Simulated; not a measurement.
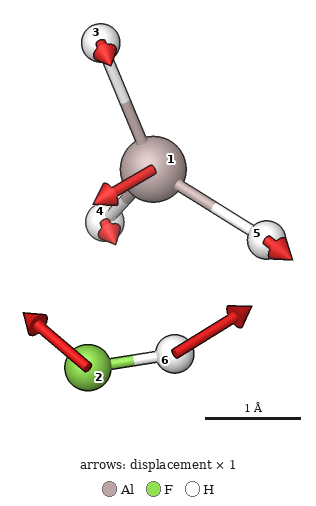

A relaxation of AlH$_{4}$F. The starting structure is drawn; red arrows show the displacements, at their true length. The two geometries are superimposed by the best rigid fit.

A ball-and-stick model, seen from a free direction.

The run was meant to prepare an end point of a later path (reaction) calculation, from a guessed geometry; whether the relaxed structure still is that end point isn't judged here.

The calculation used an electronic-structure code, RKS r2SCAN-D4/def2-SVP. (no spin polarisation; force threshold 0.03 eV/Å; at most 50 steps)

### Describe the change and its energy.

The largest moves after the best rigid fit, 1.06 Å, are those of F2 and H6. By element the largest moves are H 1.06 Å, F 1.05 Å, Al 0.81 Å. Among the contacts that change: F2–H6 0.931 → 2.425 Å, Al1–F2 2.878 → 1.676 Å, H5–H6 1.859 → 0.763 Å, Al1–H5 1.575 → 2.277 Å. New bonds form, among them: Al1–F2 (2.88 → 1.68 Å), H5–H6 (1.86 → 0.76 Å). Bonds break, among them: Al1–H5 (1.57 → 2.28 Å), F2–H6 (0.93 → 2.43 Å). After 18 accepted moves (20 points after the start) the energy has fallen by 1.661 eV. Largest force component: 0.39 eV/Å at the start, 0.0067 eV/Å at the end. The line search rejected the trial steps at points 14, 17 of the run, counted from 0. The run took 25 s on 1 thread of Intel(R) Xeon(R) Platinum 8488C (Sapphire Rapids), with other jobs on the host, peak memory 0.14 GiB.
